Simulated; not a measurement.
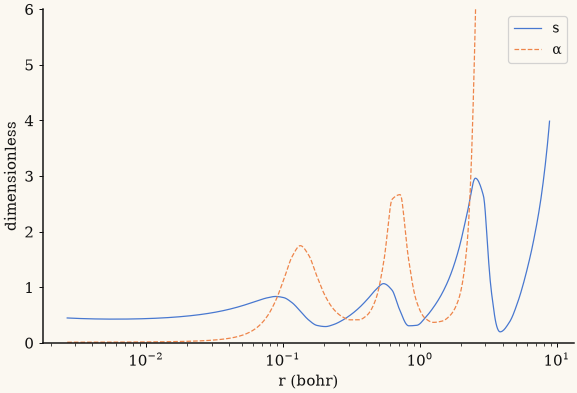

The K²⁺ ion; electrons: [Ne] 3s2 3p4 4f1 (high spin). Computed with the in-house radial solver: scalar-relativistic Kohn-Sham, PBE, spin-polarised, spherical densities, finite nucleus.

The plot shows the reduced density gradient s and the kinetic indicator α = (τ − τW)/τunif, the ingredients of GGAs and meta-GGAs.

What does the plot show?

Answer. s starts near 0.45 at the inner end, has maxima between the shells at r = 0.088 bohr (0.83), 0.54 bohr (1.07) and 2.5 bohr (2.96), and grows in the tail, to 4.0 at 8.8 bohr. α peaks at r = 0.13 bohr (1.7), 0.72 bohr (2.7) and 3.3 bohr (15.6), where shells overlap, and is small where one s orbital dominates. In the tail α rises again, to 12.8 at the end, as it does where the highest occupied level has l > 0.

The run behind this took 0.24 s of wall time on one thread (processor not recorded).
